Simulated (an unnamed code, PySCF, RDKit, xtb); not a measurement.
# C2H5GaGe: a search for the lowest isomer, part 3 of 3

Only the formula C2H5GaGe is given. Aim: find the structure of lowest free energy at 298.15 K, then its properties.

xtb, the unnamed code and PySCF; isolated molecules. The steps go on from the part before.

## (14) Density, orbitals and dipole (PBE0/def2-TZVPD)

input.yaml

```yaml
basis:
  gaussian:
    orbitals: def2-TZVPD
crystal:
  periodic: [false, false, false]
  atoms:
    - {symbol: C, position_ang: [-0.794743, -1.147888, 0.287921]}
    - {symbol: C, position_ang: [-0.090403, -0.276188, 1.040425]}
    - {symbol: Ga, position_ang: [0.720675, 0.933228, -1.097592]}
    - {symbol: Ge, position_ang: [-0.449773, 1.717237, 1.327719]}
    - {symbol: H, position_ang: [-1.604719, -0.820163, -0.364578]}
    - {symbol: H, position_ang: [-0.627581, -2.225261, 0.318273]}
    - {symbol: H, position_ang: [-0.970391, 1.834974, -0.255937]}
    - {symbol: H, position_ang: [1.039120, 2.062634, 0.647331]}
    - {symbol: H, position_ang: [0.689765, -0.703494, 1.676378]}
hamiltonian:
  xc: {name: PBE0}
output: {forces: true, orbitals: {seedname: orbitals}}
```

Run with:

```console
dft run input.yaml --threads 2 --pin off --max-ram 4350MiB --events-out events.jsonl --progress --plain --runs-dir runs
```

Log, shortened:

```text
Warning: RAYON_NUM_THREADS=2 ignored (pool sized by the plan → 2); use --threads N
Functional definition: PBE0
  name "PBE0"
[...]
1453 factors; their error is unknown
[...]
mean field -111034.68187942 eV, -4080.4492970581 hartree, gradient 2.6e-5 eV, S^2 0.000000; 0 other end points of the search recorded, 0 dependent functions left out
[...]
reference -111034.68191465 eV, -4080.4492983530 hartree; 40, 40 occupied and 187, 187 virtual orbitals, 1453 factors
[...]
Atom 4 at    -1.604719    -0.820163    -0.364578 Å, force     0.067432     0.025907     0.035313 eV/Å
Atom 5 at    -0.627581    -2.225261     0.318273 Å, force     0.021041     0.106307     0.025543 eV/Å
Atom 6 at    -0.970391     1.834974    -0.255937 Å, force     0.079724    -0.055260     0.074400 eV/Å
Atom 7 at     1.039120     2.062634     0.647331 Å, force    -0.104565    -0.081321     0.002150 eV/Å
Atom 8 at     0.689765    -0.703494     1.676378 Å, force    -0.063222     0.031960    -0.058514 eV/Å
Dipole moment:     0.099982    -0.303668    -0.228614 e Å
```

Run time: 14 s. Hardware: 2 threads of Intel Xeon Platinum 8375C at 2.90GHz (Ice Lake), shared host; peak memory 0.77 GiB.

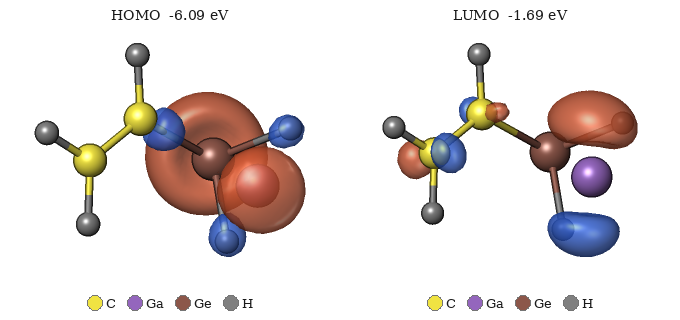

Frontier orbitals of this run, surfaces at ±0.2 Å^-3/2.

## (15) Frequencies after a tight-binding relaxation (GFN2-xTB)

start.xyz

```xyz
9
c721
C     -0.794743    -1.147888     0.287921
C     -0.090403    -0.276188     1.040425
Ga     0.720675     0.933228    -1.097592
Ge    -0.449773     1.717237     1.327719
H     -1.604719    -0.820163    -0.364578
H     -0.627581    -2.225261     0.318273
H     -0.970391     1.834974    -0.255937
H      1.039120     2.062634     0.647331
H      0.689765    -0.703494     1.676378
```

Run with:

```console
xtb start.xyz --gfn 2 --ohess tight
```

Log, shortened:

```text
[...]
         ::                     SUMMARY                     ::
         :::::::::::::::::::::::::::::::::::::::::::::::::::::
         :: total energy              -9.913320645604 Eh    ::
         :: gradient norm              0.000125777539 Eh/a0 ::
         :: HOMO-LUMO gap              3.497699927514 eV    ::
         ::.................................................::
         :: SCC energy               -10.018056690139 Eh    ::
         :: -> isotropic ES            0.005619111520 Eh    ::
         :: -> anisotropic ES          0.004715216061 Eh    ::
         :: -> anisotropic XC          0.005586529420 Eh    ::
         :: -> dispersion             -0.008446061855 Eh    ::
         :: repulsion energy           0.104736044535 Eh    ::
         :: add. restraining           0.000000000000 Eh    ::
         :: total charge               0.000000000000 e     ::
         :::::::::::::::::::::::::::::::::::::::::::::::::::::
[...]
          | TOTAL ENERGY               -9.913320645602 Eh   |
          | TOTAL ENTHALPY             -9.855657810022 Eh   |
          | TOTAL FREE ENERGY          -9.895610604900 Eh   |
          | GRADIENT NORM               0.000125809398 Eh/α |
[...]
```

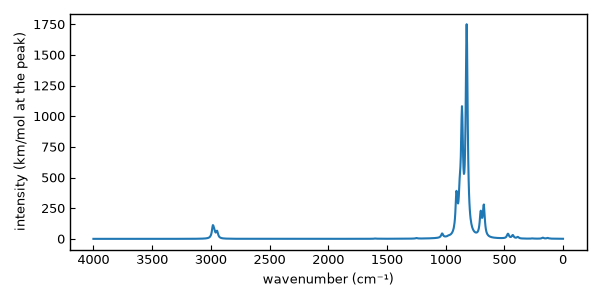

Harmonic infrared spectrum, unscaled, lines broadened by 10 cm⁻¹.

## (16) Electronic excitations (TD-B3LYP/def2-SVPD)

An in-house driver calls PySCF's response routines at TD-B3LYP/def2-SVPD; it has no typed input.

Log:

```text
coarse grid: 37552 points
cycle   1  E = -4080.5233417092  dE = -1.069e+00  |g| = 5.897e-01  |ddm| = 3.756e+00
cycle   2  E = -4080.4660914255  dE =  5.725e-02  |g| = 7.770e-01  |ddm| = 1.702e+00
cycle   3  E = -4080.5737773725  dE = -1.077e-01  |g| = 9.614e-02  |ddm| = 1.064e+00
cycle   4  E = -4080.5765405077  dE = -2.763e-03  |g| = 2.391e-02  |ddm| = 1.834e-01
cycle   5  E = -4080.5766343296  dE = -9.382e-05  |g| = 1.432e-02  |ddm| = 4.237e-02
cycle   6  E = -4080.5766852428  dE = -5.091e-05  |g| = 2.686e-03  |ddm| = 2.142e-02
cycle   7  E = -4080.5766869563  dE = -1.714e-06  |g| = 5.300e-04  |ddm| = 3.941e-03
final grid: 75608 points
cycle   8  E = -4080.5766857971  dE =  6.193e-08  |g| = 8.362e-04  |ddm| = 6.040e-03
cycle   9  E = -4080.5766854338  dE =  3.633e-07  |g| = 1.406e-03  |ddm| = 3.232e-03
cycle  10  E = -4080.5766859846  dE = -5.508e-07  |g| = 1.093e-04  |ddm| = 2.071e-03
cycle  11  E = -4080.5766859876  dE = -3.000e-09  |g| = 1.568e-05  |ddm| = 1.530e-04
cycle  12  E = -4080.5766859876  dE = -7.185e-11  |g| = 4.532e-06  |ddm| = 2.982e-05
converged SCF energy = -4080.5766859876

Static polarisability (au): isotropic 102.523, principal 76.477 104.237 126.855

Singlet excitations
state   eV       nm        f      main configurations
  1   3.2982    375.9   0.00543   H->L 0.99
  2   4.0741    304.3   0.00136   H->L+1 0.98
  3   4.6838    264.7   0.06246   H->L+2 0.79, H-1->L 0.08
  4   4.8833    253.9   0.03293   H-1->L 0.79, H->L+3 0.08
  5   5.1701    239.8   0.20776   H->L+3 0.43, H-2->L 0.30, H->L+2 0.09
  6   5.2237    237.3   0.11530   H-2->L 0.59, H->L+3 0.31
  7   5.4662    226.8   0.00651   H->L+4 0.98
  8   5.7821    214.4   0.04900   H-3->L 0.30, H-2->L+1 0.29, H-1->L+1 0.25

Triplet excitations (Tamm-Dancoff, eV): 2.7332 3.5434 3.8039
```

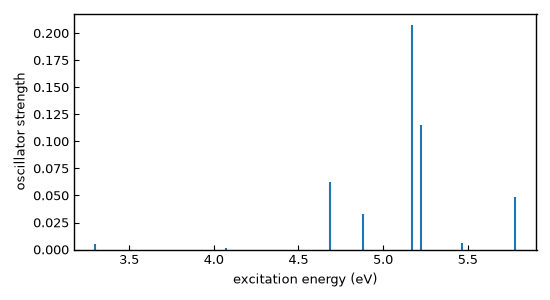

Vertical excitations as sticks.

The roots found:

| excited state | energy (eV) | strength |
| --- | --- | --- |
| 1 | 3.298 | 0.0054 |
| 2 | 4.074 | 0.0014 |
| 3 | 4.684 | 0.0625 |
| 4 | 4.883 | 0.0329 |
| 5 | 5.170 | 0.2078 |
| 6 | 5.224 | 0.1153 |
| 7 | 5.466 | 0.0065 |
| 8 | 5.782 | 0.0490 |

## (17) NMR shieldings (GIAO PBE0/pcSseg-1)

An in-house driver calls PySCF's response routines at GIAO PBE0/pcSseg-1; it has no typed input.

Log:

```text
coarse grid: 37552 points
cycle   1  E = -4079.8908415470  dE = -1.171e+00  |g| = 1.166e+00  |ddm| = 2.895e+00
cycle   2  E = -4079.8325347999  dE =  5.831e-02  |g| = 1.216e+00  |ddm| = 1.485e+00
cycle   3  E = -4079.9796929890  dE = -1.472e-01  |g| = 1.505e-01  |ddm| = 9.895e-01
cycle   4  E = -4079.9837574009  dE = -4.064e-03  |g| = 6.405e-02  |ddm| = 2.163e-01
cycle   5  E = -4079.9847471100  dE = -9.897e-04  |g| = 1.248e-02  |ddm| = 7.013e-02
cycle   6  E = -4079.9847798911  dE = -3.278e-05  |g| = 3.732e-03  |ddm| = 1.280e-02
cycle   7  E = -4079.9847828603  dE = -2.969e-06  |g| = 1.422e-03  |ddm| = 4.116e-03
final grid: 75608 points
cycle   8  E = -4079.9847962171  dE =  5.838e-07  |g| = 2.086e-03  |ddm| = 3.084e-03
cycle   9  E = -4079.9847942311  dE =  1.986e-06  |g| = 3.415e-03  |ddm| = 4.581e-03
cycle  10  E = -4079.9847972908  dE = -3.060e-06  |g| = 2.796e-04  |ddm| = 3.021e-03
cycle  11  E = -4079.9847973110  dE = -2.023e-08  |g| = 3.531e-05  |ddm| = 2.903e-04
cycle  12  E = -4079.9847973115  dE = -4.793e-10  |g| = 6.602e-06  |ddm| = 5.920e-05
converged SCF energy = -4079.9847973115

GIAO shielding tensors (ppm)
atom      isotropic    diamagn.    paramagn.     s11        s22        s33       span
  0 C       27.371     253.624    -226.252   -104.073     37.337    148.849    252.923
  1 C       23.433     258.219    -234.786   -106.737      5.331    171.705    278.442
  2 Ga    1766.466    2637.814    -871.349   1065.242   1926.882   2307.273   1242.031
  3 Ge    1318.703    2755.767   -1437.065    645.045   1653.999   1657.064   1012.019
  4 H       24.913      30.421      -5.508     19.710     24.826     30.204     10.495
  5 H       23.646      29.214      -5.568     19.184     24.087     27.668      8.485
  6 H       29.427      28.319       1.108     22.940     29.975     35.365     12.425
  7 H       28.039      28.129      -0.090     23.949     27.779     32.388      8.439
  8 H       24.742      31.868      -7.126     22.024     24.683     27.520      5.496
```

Isotropic shieldings (absolute, not shifts):

```
atoms  shielding (ppm)
   C1             27.4
   C2             23.4
  Ga3           1766.5
  Ge4           1318.7
   H5            24.91
   H6            23.65
   H7            29.43
   H8            28.04
   H9            24.74
```

## (18) The cation at the same geometry (PBE0/def2-TZVPD)

input.yaml: that of step 14 with these lines changed.

```diff
@@ -1,4 +1 @@
-basis:
-  gaussian:
-    orbitals: def2-TZVPD
 crystal:
@@ -15,4 +12,10 @@
     - {symbol: H, position_ang: [0.689765, -0.703494, 1.676378]}
+basis:
+  gaussian:
+    orbitals: def2-TZVPD
+total_charge: 1
+magnetization:
+  spin_polarized: true
+  initial_magnetization: 1
 hamiltonian:
   xc: {name: PBE0}
-output: {forces: true, orbitals: {seedname: orbitals}}
```

Run with:

```console
dft run input.yaml --threads 2 --pin off --max-ram 4350MiB --events-out events.jsonl --progress --plain --runs-dir runs
```

Log, shortened:

```text
Warning: RAYON_NUM_THREADS=2 ignored (pool sized by the plan → 2); use --threads N
Functional definition: PBE0
  name "PBE0"
[...]
1453 factors; their error is unknown
[...]
mean field -111026.79245881 eV, -4080.1593661983 hartree, gradient 3.1e-5 eV, S^2 0.761779; 0 other end points of the search recorded, 0 dependent functions left out
reference -111026.79248948 eV, -4080.1593673253 hartree; 40, 39 occupied and 187, 188 virtual orbitals, 1453 factors
Total energy: -111026.79248948 eV, -4080.1593673253 hartree
```

Run time: 22 s. Hardware: 2 threads of Intel Xeon Platinum 8375C at 2.90GHz (Ice Lake), shared host; peak memory 0.99 GiB.

Difference from the parent: 7.89 eV.

## (19) The anion at the same geometry (PBE0/def2-TZVPD)

input.yaml

```yaml
crystal:
  periodic: [false, false, false]
  atoms:
    - symbol: C
      position_ang: [-0.794743, -1.147888, 0.287921]
    - symbol: C
      position_ang: [-0.090403, -0.276188, 1.040425]
    - symbol: Ga
      position_ang: [0.720675, 0.933228, -1.097592]
    - symbol: Ge
      position_ang: [-0.449773, 1.717237, 1.327719]
    - symbol: H
      position_ang: [-1.604719, -0.820163, -0.364578]
    - symbol: H
      position_ang: [-0.627581, -2.225261, 0.318273]
    - symbol: H
      position_ang: [-0.970391, 1.834974, -0.255937]
    - symbol: H
      position_ang: [1.039120, 2.062634, 0.647331]
    - symbol: H
      position_ang: [0.689765, -0.703494, 1.676378]
basis:
  gaussian:
    orbitals: def2-TZVPD
total_charge: -1
magnetization:
  spin_polarized: true
  initial_magnetization: 1
hamiltonian:
  xc: pbe0
scf:
  lower_state_search: off
```

Run with:

```console
dft run input.yaml --threads 2 --pin off --max-ram 4350MiB --events-out events.jsonl --progress --plain --runs-dir runs
```

Log, shortened:

```text
Warning: RAYON_NUM_THREADS=2 ignored (pool sized by the plan → 2); use --threads N
Functional definition: PBE0
  name "PBE0"
[...]
1453 factors; their error is unknown
[...]
mean field -111034.85893398 eV, -4080.4558036933 hartree, gradient 5.8e-6 eV, S^2 0.755726; 0 other end points of the search recorded, 0 dependent functions left out
reference -111034.85897305 eV, -4080.4558051291 hartree; 41, 40 occupied and 186, 187 virtual orbitals, 1453 factors
Total energy: -111034.85897305 eV, -4080.4558051291 hartree
Checks for a lower state left out: stability, starts, cluster_reference, orbital_swaps, neighbouring_geometries, increment
```

Run time: 14 s. Hardware: 2 threads of Intel Xeon Platinum 8375C at 2.90GHz (Ice Lake), shared host; peak memory 0.87 GiB.

Parent less the species with the added electron: 0.18 eV.

## (20) The triplet at the same geometry (PBE0/def2-TZVPD)

input.yaml: that of step 19 with these lines changed.

```diff
@@ -22,11 +22,4 @@
 basis:
-  gaussian:
-    orbitals: def2-TZVPD
-total_charge: -1
-magnetization:
-  spin_polarized: true
-  initial_magnetization: 1
-hamiltonian:
-  xc: pbe0
-scf:
-  lower_state_search: off
+  gaussian: {orbitals: def2-TZVPD}
+magnetization: {spin_polarized: true, initial_magnetization: 2}
+hamiltonian: {xc: {name: PBE0}}
```

Run with:

```console
dft run input.yaml --threads 2 --pin off --max-ram 4350MiB --events-out events.jsonl --progress --plain --runs-dir runs
```

Log, shortened:

```text
Warning: RAYON_NUM_THREADS=2 ignored (pool sized by the plan → 2); use --threads N
Functional definition: PBE0
  name "PBE0"
[...]
1453 factors; their error is unknown
[...]
mean field -111031.96752801 eV, -4080.3495464837 hartree, gradient 4.5e-5 eV, S^2 2.014421; 4 other end points of the search recorded, 0 dependent functions left out
reference -111031.96756527 eV, -4080.3495478528 hartree; 41, 39 occupied and 186, 188 virtual orbitals, 1453 factors
Total energy: -111031.96756527 eV, -4080.3495478528 hartree
```

Wall time 26 s (2 threads of Intel Xeon Platinum 8375C at 2.90GHz (Ice Lake), shared host); peak memory 1 GiB.

It lies 2.71 eV above the singlet.

## (21) Summary of results

What follows sums up all 3 parts.

| quantity | value |
| --- | --- |
| lowest structure found | [CH2][CH][GeH2][Ga] ‡, singlet, C1 |
| next finalist | [CH3][GaH][CH][Ge] ‡, singlet, 0.8 kcal/mol higher in G |
| share at equilibrium, among the finalists | 77.2 % |
| funnel | 53 starts, 47 minima at GFN2-xTB, 20 screening runs, 3 rescued, 6 relaxed, 3 ranked |
| harmonic wavenumbers, lowest and highest (B3LYP/6-31G*) | 111 and 3196 cm⁻¹ |
| rotational constants, same geometry | 0.1266, 0.05734, 0.04157 cm⁻¹ |
| dipole moment (PBE0/def2-TZVPD) | 1.89 D |
| HOMO energy (PBE0/def2-TZVPD) | -6.09 eV |
| LUMO energy (PBE0/def2-TZVPD) | -1.69 eV |
| HOMO–LUMO gap (PBE0/def2-TZVPD) | 4.40 eV |
| lowest excitation (TD-B3LYP/def2-SVPD) | 3.30 eV (f = 0.005) |
| strongest of the states computed, same level | 5.17 eV (f = 0.208) |
| lowest triplet excitation, same level, Tamm-Dancoff | 2.73 eV |
| vertical ionisation energy | 7.89 eV |
| vertical electron affinity | 0.18 eV |
| vertical triplet less singlet | +2.71 eV |

What this shows: The search ends on `[CH2][CH][GeH2][Ga]` ‡. It came from a random start; the drawn patterns missed it. Its margin of 0.8 kcal/mol is inside the likely error of CCSD(T)/def2-SVP + MP2/def2-TZVPP - MP2/def2-SVP with harmonic terms (about 1.5 kcal/mol), so the order of the first two is not settled. B3LYP/6-31G* already puts its bonding pattern lowest among the structures in one piece; HF/def2-SVP and MP2/def2-SVP favour the singlet [CH3][GaH][CH][Ge] ‡. 5 minima inside the window were never screened. Lowest found is not proven lowest: the search is finite, and each finalist counts with one conformer. Patterns outside the rules of the enumeration were met only by chance.

‡ marks the bonded skeleton alone, with all bonds drawn single: no Lewis structure was assigned that passes a check against the bond lengths.
